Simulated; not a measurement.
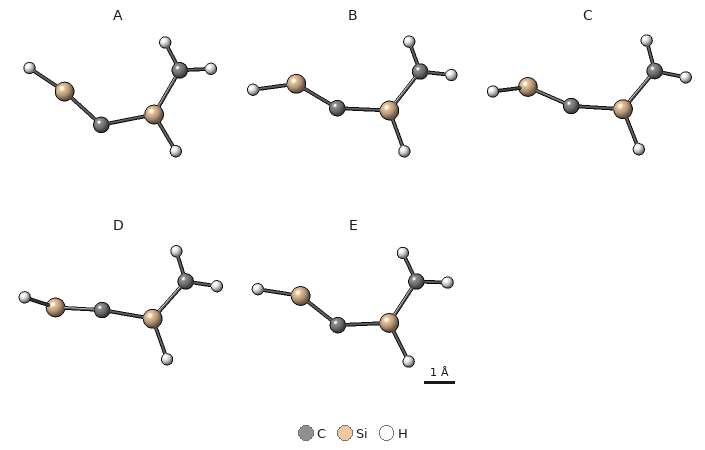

5 geometries from one relaxation of C2H4Si2, in shuffled order. Style: ball-and-stick. Shown face on.

The calculation used RKS PBE0-D4/def2-TZVP. Settings: force threshold 0.005 eV/Å; at most 200 steps.

Question: Order the frames from highest to lowest energy.

Answer: A, E, B, C, D. They are steps 0, 3, 5, 8, 18, at +0.652 eV, +0.221 eV, +0.161 eV, +0.070 eV relative to the last. Over 17 accepted moves (18 points after the start) the energy falls by 0.652 eV. Largest force component: 2.4 eV/Å at the start, 0.0044 eV/Å at the end. The line search rejected the trial step at point 10 of the run, counted from 0. A C atom moves most after the best rigid fit: 0.85 Å. Largest moves by element: C 0.85 Å, H 0.79 Å, Si 0.60 Å. Some distances before and after: C–Si 1.854 → 1.776 Å, C–Si 1.704 → 1.652 Å, C–Si 1.757 → 1.718 Å, H–Si 1.455 → 1.491 Å. Among the angles between lasting bonds that change: C–Si–H 171.6° → 121.9°, Si–C–Si 126.9° → 156.9°, C–Si–C 131.4° → 122.1°. Among other motions, groups turn about C–Si by about 105°.

Timing: the PBE0-D4/def2-TZVP relaxation behind this (8 atoms in its input) took 2.9 min (wall time) on 2 threads of AMD EPYC 7571. The command was `dft run in.yaml --threads 2 --pin off --events-out ev --progress --plain --max-ram 4352MiB`. The host was shared with other jobs. The program was a development build.
